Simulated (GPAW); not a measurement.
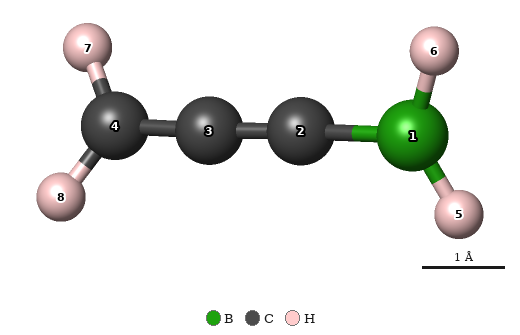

*The input geometry (ball-and-stick view, seen at a tilt; atoms are numbered from 1 in the order of the input).*

Bond lengths as drawn: B–C 1.61 Å, B–H 1.12 to 1.19 Å, C–C 1.23 to 1.33 Å and C–H 1.09 to 1.16 Å.

## Run report: C3H4B, property calculation

C3H4B, multiplicity 2, SMILES BC#C[CH2], computed with OLYP/real-space grid, UKS, scalar-relativistic datasets (GPAW 26.7.0).

The atoms were displaced at random from an optimised geometry. Figures and captions count atoms from 1; the log counts them from 0 in places.

### Log
```
___ ___ ___ _ _ _
 |   |   |_  | | | |
 | | | | | . | | | |
 |__ |  _|___|_____|  26.7.0
 |___|_|

units:  Angstrom and eV
cores:  1
OpenMP: False

Versions:
  Python: 3.12.14
  ASE:    3.29.0
  Numpy:  2.5.5
  Scipy:  1.18.1
  Libxc:  7.0.0

        _gpaw.cpython-312-aarch64-linux-gnu.so

Input parameters:
  h: 0.2
  maxiter: 120
  mode: fd
  occupations: {fixmagmom: True,
                name: fermi-dirac,
                width: 0.02}
  symmetry: off
  xc: GGA_X_OPTX+GGA_C_LYP

System changes: positions, numbers, cell, pbc, initial_charges, initial_magmoms

Initialize ...

species:
  B:
    name:    Boron
    Z:       5.0
    valence: 3
    core:    2
    charge:  0.0  # [|e|]
    file:    B.GGA_X_OPTX+GGA_C_LYP
    compensation charges:
      type: gauss
      rc: 0.20  # [Å]
      lmax: 2
    cutoffs:
      filter: 1.14  # [Å]
      core: 1.38  # [Å]
    projectors
    | kind |    occ | energy [eV] | rcut [Å] |
    |------|--------|-------------|----------|
    |   2s |  2.000 |      -9.414 |    0.635 |
    |   2p |  1.000 |      -3.456 |    0.635 |
    |    s |        |      17.797 |    0.635 |
    |    p |        |      23.755 |    0.635 |
    |    d |        |       0.000 |    0.635 |

    Using partial waves for B as LCAO basis

  C:
    name:    Carbon
    Z:       6.0
    valence: 4
    core:    2
    charge:  0.0  # [|e|]
    file:    C.GGA_X_OPTX+GGA_C_LYP
    compensation charges:
      type: gauss
      rc: 0.20  # [Å]
      lmax: 2
    cutoffs:
      filter: 1.14  # [Å]
      core: 1.14  # [Å]
    projectors
    | kind |    occ | energy [eV] | rcut [Å] |
    |------|--------|-------------|----------|
    |   2s |  2.000 |     -13.806 |    0.635 |
    |   2p |  2.000 |      -5.153 |    0.635 |
    |    s |        |      13.405 |    0.635 |
    |    p |        |      22.059 |    0.635 |
    |    d |        |       0.000 |    0.635 |

    Using partial waves for C as LCAO basis

  H:
    name:    Hydrogen
    Z:       1.0
    valence: 1
    core:    0
    charge:  0.0  # [|e|]
    file:    H.GGA_X_OPTX+GGA_C_LYP
    compensation charges:
      type: gauss
      rc: 0.15  # [Å]
      lmax: 2
    cutoffs:
      filter: 0.85  # [Å]
      core: 0.53  # [Å]
    projectors
    | kind |    occ | energy [eV] | rcut [Å] |
    |------|--------|-------------|----------|
    |   1s |  1.000 |      -6.487 |    0.476 |
    |    s |        |      20.724 |    0.476 |
    |    p |        |       0.000 |    0.476 |

    Using partial waves for H as LCAO basis

Reference energy: -3807.964715  # eV

Spin-polarized calculation.
Initial magnetic moment: 1.000000

Convergence criteria:
 Maximum [total energy] change in last 3 cyles: 0.0005 eV / valence electron
 Maximum integral of absolute [dens]ity change: 0.0001 electrons / valence electron
 Maximum integral of absolute [eigenst]ate change: 4e-08 eV^2 / valence electron
 Maximum number of scf [iter]ations: 120
 (Square brackets indicate name in SCF output, whereas a 'c' in
 the SCF output indicates the quantity has converged.)

Symmetries present (total): 1

  ( 1  0  0)
  ( 0  1  0)
  ( 0  0  1)

1 k-point (Gamma)
1 k-point in the irreducible part of the Brillouin zone
       k-points in crystal coordinates                weights
   0:     0.00000000    0.00000000    0.00000000          1/1

Wave functions: Uniform real-space grid
  Kinetic energy operator: 6*3+1=19 point O(h^6) finite-difference Laplacian
  ScaLapack parameters: grid=1x1, blocksize=None
  Wavefunction extrapolation:
    Improved wavefunction reuse through dual PAW basis

Occupation numbers: Fixed magnetic moment: 1.000
Fermi-Dirac:
  width: 0.0200  # eV

Eigensolver
   Davidson(niter=2)

Densities:
  Coarse grid: 48*68*52 grid
  Fine grid: 96*136*104 grid
  Total Charge: 0.000000

Density mixing:
  Method: fullspin
  Backend: msr1
  Linear mixing parameter: 0.05
  old densities: 10
  Width of damping distribution: 1.1
  Damping of long wavelength oscillations: 1  # (no daming)

Hamiltonian:
  XC and Coulomb potentials evaluated on a 96*136*104 grid
  Using the GGA_X_OPTX+GGA_C_LYP Exchange-Correlation functional
  Interpolation: tri-quintic (5. degree polynomial)
  Poisson solver: FastPoissonSolver using
    Stencil: 6*3+1=19 point O(h^6) finite-difference Laplacian
    FFT axes: []
    FST axes: [np.int64(0), np.int64(2), np.int64(1)]

XC parameters: GGA_X_OPTX+GGA_C_LYP with 2 nearest neighbor stencil

Memory estimate:
  Process memory now: 247.12 MiB
  Calculator: 170.35 MiB
    Density: 72.04 MiB
      Arrays: 43.99 MiB
      Localized functions: 3.54 MiB
      Mixer: 24.51 MiB
    Hamiltonian: 32.96 MiB
      Arrays: 32.69 MiB
      XC: 0.00 MiB
      Poisson: 0.00 MiB
      vbar: 0.28 MiB
    Wavefunctions: 65.35 MiB
      Arrays psit_nG: 39.21 MiB
      Eigensolver: 25.75 MiB
      Projections: 0.02 MiB
      Projectors: 0.37 MiB

Total number of cores used: 1

Number of atoms: 8
Number of atomic orbitals: 20
Number of bands in calculation: 16
Number of valence electrons: 19
Bands to converge: occupied

... initialized

Initializing position-dependent things.

Density initialized from atomic densities
Creating initial wave functions:
  16 bands from LCAO basis set

         .-----------------------.
        /|                       |
       / |                       |
      /  |                       |
     /   |                       |
    /    |                       |
   /     |                       |
  /      |      H                |
 *       |                       |
 |       |       B               |
 |       |      C H              |
 |       |    H C                |
 |       .--------H--------------.
 |      /                       /
 |     /                       /
 |    /                       /
 |   /                       /
 |  /                       /
 | /                       /
 |/                       /
 *-----------------------*

Atomic positions and initial magnetic moments

Positions:
   0 B      4.314860    8.808033    5.021364    ( 0.0000,  0.0000,  0.2500)
   1 C      4.481121    7.209437    5.049961    ( 0.0000,  0.0000,  0.2500)
   2 C      4.749474    6.006540    5.118333    ( 0.0000,  0.0000,  0.2500)
   3 C      4.913297    4.683475    5.175765    ( 0.0000,  0.0000,  0.2500)
   4 H      4.422914    9.258693    4.000000    ( 0.0000,  0.0000,  0.0000)
   5 H      4.000000    9.275474    6.074839    ( 0.0000,  0.0000,  0.0000)
   6 H      4.232911    4.000000    5.827471    ( 0.0000,  0.0000,  0.0000)
   7 H      5.691163    4.195672    4.583150    ( 0.0000,  0.0000,  0.0000)

Unit cell:
           periodic     x           y           z      points  spacing
  1. axis:    no     9.691163    0.000000    0.000000    48     0.2019
  2. axis:    no     0.000000   13.275474    0.000000    68     0.1952
  3. axis:    no     0.000000    0.000000   10.074839    52     0.1937

  Lengths:   9.691163  13.275474  10.074839
  Angles:   90.000000  90.000000  90.000000

Effective grid spacing dv^(1/3) = 0.1969

iter:   1 00:00:02   -46.355437                   +0.9932
iter:   2 00:00:04   -46.115924   +0.25  -0.62    +0.9936
iter:   3 00:00:05   -49.765902   +1.16  -0.62    +0.9998
iter:   4 00:00:06   -42.332831   +1.29  -0.55    +0.9977
iter:   5 00:00:08   -42.583303   +0.63  -1.24    +1.0001
iter:   6 00:00:09   -42.555547   -0.37  -1.65    +1.0000
iter:   7 00:00:11   -42.539742   -1.11  -1.81    +0.9999
iter:   8 00:00:12   -42.552493   -1.19  -2.04    +1.0000
iter:   9 00:00:13   -42.542986   -1.37  -1.96    +1.0000
iter:  10 00:00:15   -42.542131   -1.82  -2.32    +1.0000
iter:  11 00:00:16   -42.541716c  -2.87  -2.53    +1.0000
iter:  12 00:00:18   -42.541431c  -2.56  -2.66    +1.0000
iter:  13 00:00:19   -42.541332c  -3.28  -2.90    +1.0000
iter:  14 00:00:21   -42.541447c  -3.33  -3.33    +1.0000
iter:  15 00:00:22   -42.541355c  -3.69  -3.25    +1.0000
iter:  16 00:00:24   -42.541357c  -4.54  -3.80    +1.0000
iter:  17 00:00:25   -42.541358c  -5.02  -4.17c   +1.0000
iter:  18 00:00:26   -42.541358c  -5.56  -4.44c   +1.0000
iter:  19 00:00:28   -42.541358c  -5.86  -4.57c   +1.0000
iter:  20 00:00:29   -42.541358c  -6.50  -4.78c   +1.0000
iter:  21 00:00:31   -42.541358c  -6.63  -5.12c   +1.0000
iter:  22 00:00:32   -42.541358c  -6.98  -5.19c   +1.0000
iter:  23 00:00:34   -42.541358c  -7.19  -5.45c   +1.0000
iter:  24 00:00:35   -42.541358c  -7.57c -5.37c   +1.0000

Converged after 24 iterations.

Dipole moment: (0.055337, -0.279002, 0.001692) |e|*Ang

Total magnetic moment: (0.000000, 0.000000, 1.000000)
Local magnetic moments:
   0 B  ( 0.000000,  0.000000,  0.018736)
   1 C  ( 0.000000,  0.000000,  0.138978)
   2 C  ( 0.000000,  0.000000, -0.037217)
   3 C  ( 0.000000,  0.000000,  0.185716)
   4 H  ( 0.000000,  0.000000,  0.001384)
   5 H  ( 0.000000,  0.000000,  0.003116)
   6 H  ( 0.000000,  0.000000, -0.006327)
   7 H  ( 0.000000,  0.000000, -0.005093)

Energy contributions relative to reference atoms: (reference = -3807.964715)

Kinetic:        +43.264403
Potential:      -47.636085
External:        +0.000000
XC:             -38.544704
Entropy (-ST):   -0.000000
Local:           +0.375027
SIC:             +0.000000
--------------------------
Free energy:    -42.541358
Extrapolated:   -42.541358

Spin contamination: 0.111773 electrons
                   Up                     Down
 Band  Eigenvalues  Occupancy  Eigenvalues  Occupancy
    0    -19.97072    1.00000    -19.67991    1.00000
    1    -17.53681    1.00000    -17.05718    1.00000
    2    -13.49045    1.00000    -13.25119    1.00000
    3    -12.02686    1.00000    -11.81826    1.00000
    4    -11.08782    1.00000    -10.90663    1.00000
    5     -9.34109    1.00000     -9.18562    1.00000
    6     -9.11579    1.00000     -8.93575    1.00000
    7     -8.40688    1.00000     -7.91466    1.00000
    8     -6.74447    1.00000     -6.58200    1.00000
    9     -5.22689    1.00000     -4.12454    0.00000
   10     -2.64757    0.00000     -2.21483    0.00000
   11     -0.54605    0.00000     -0.49674    0.00000
   12     -0.09378    0.00000      0.01179    0.00000
   13      0.24290    0.00000      0.25915    0.00000
   14      0.97535    0.00000      1.02740    0.00000
   15      1.07520    0.00000      1.09950    0.00000

Fermi levels: -4.27535, -5.89425

Energy: -42.54136 eV

Forces in eV/Ang:
  0 B    -0.25154   -3.98072    1.77891
  1 C    -0.16770    3.79878    0.02549
  2 C    -0.31821   -0.59430    0.06287
  3 C    -0.71491   -2.14676    0.90954
  4 H     0.24389    1.29013   -1.67148
  5 H     0.04763    0.39460   -0.13533
  6 H     1.21673    1.25803   -1.09707
  7 H    -0.11798   -0.04454    0.13587

Forces (eV/Ang)
B    -0.2515   -3.9807    1.7789
C    -0.1677    3.7988    0.0255
C    -0.3182   -0.5943    0.0629
C    -0.7149   -2.1468    0.9095
H     0.2439    1.2901   -1.6715
H     0.0476    0.3946   -0.1353
H     1.2167    1.2580   -1.0971
H    -0.1180   -0.0445    0.1359
Dipole                  1.366 D
Moments: [ 0.019  0.139 -0.037  0.186  0.001  0.003 -0.006 -0.005]
B  charge   0.121  volume ratio  0.740
C  charge  -0.075  volume ratio  0.851
C  charge  -0.029  volume ratio  0.842
C  charge  -0.042  volume ratio  0.790
H  charge  -0.049  volume ratio  0.660
H  charge  -0.048  volume ratio  0.676
H  charge   0.065  volume ratio  0.624
H  charge   0.059  volume ratio  0.620
```

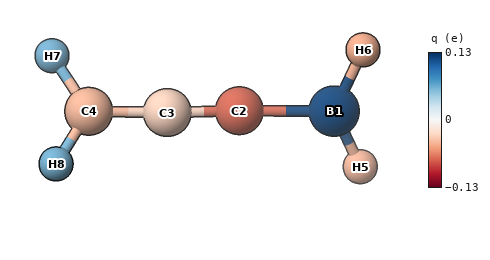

*Hirshfeld charges, as the colour of each atom (ball-and-stick view, seen on its broad side; atoms are numbered from 1 in the order of the input).*

By element: B +0.12, C −0.08 to −0.03 and H −0.05 to +0.06 e.

This output came from the following input.

### The input (sp.py)
```python
import numpy as np
from ase import Atoms
from ase.units import Bohr, Debye
from gpaw import GPAW, setup_paths
from gpaw.analyse.hirshfeld import HirshfeldPartitioning
from gpaw.atom.configurations import parameters
from gpaw.atom.generator import Generator

positions_bohr = np.array(
              [[ -0.491542,   3.989367,  -0.115288],
               [ -0.177355,   0.968458,  -0.061248],
               [  0.329759,  -1.304688,   0.067956],
               [  0.639340,  -3.804918,   0.176487],
               [ -0.287350,   4.840991,  -2.045387],
               [ -1.086541,   4.872702,   1.875491],
               [ -0.646403,  -5.096499,   1.408033],
               [  2.109293,  -4.726732,  -0.943393]])
molecule = Atoms(['B', 'C', 'C', 'C', 'H', 'H', 'H', 'H'], positions=positions_bohr * Bohr)
molecule.center(vacuum=4.0)
molecule.set_initial_magnetic_moments([0.25, 0.25, 0.25, 0.25, 0.0, 0.0, 0.0, 0.0])

for symbol in ['B', 'C', 'H']:
    Generator(symbol, xcname='GGA_X_OPTX+GGA_C_LYP', scalarrel=True, nofiles=True, txt=None).run(**parameters[symbol])
setup_paths.insert(0, '.')

dft = GPAW(mode='fd',
           h=0.2,
           xc='GGA_X_OPTX+GGA_C_LYP',
           occupations={'name': 'fermi-dirac', 'width': 0.02, 'fixmagmom': True},
           maxiter=120,
           symmetry='off',
           legacy_gpaw=True,
           txt='-')
molecule.calc = dft

energy = molecule.get_potential_energy()
print(f'Energy: {energy:.5f} eV')
forces = molecule.get_forces()
print('Forces (eV/Ang)')
for symbol, f in zip(molecule.symbols, forces):
    print(f'{symbol:2} {f[0]:9.4f} {f[1]:9.4f} {f[2]:9.4f}')
dipole = molecule.get_dipole_moment() / Debye
print(f'Dipole                  {np.linalg.norm(dipole):.3f} D')
print('Moments:', molecule.get_magnetic_moments().round(3))
hirshfeld = HirshfeldPartitioning(dft)
charges = hirshfeld.get_charges()
volumes = hirshfeld.get_effective_volume_ratios()
for symbol, q, v in zip(molecule.symbols, charges, volumes):
    print(f'{symbol:2} charge {q:7.3f}  volume ratio {v:6.3f}')
```

Launched with:
```bash
python3 sp.py
```

### Summary

- outcome: converged
- energy relative to the program's reference atoms: −42.5414 eV
- largest force: 4.367 eV/Å
- dipole moment: 1.37 D
- hardware: 1 thread of Arm Neoverse V2, 24 GiB of memory available, shared host
- wall time: 37 s
- peak memory: 0.54 GiB

### Notes

The record of the run, not the program, notes: datasets made with stock radii, not tested.
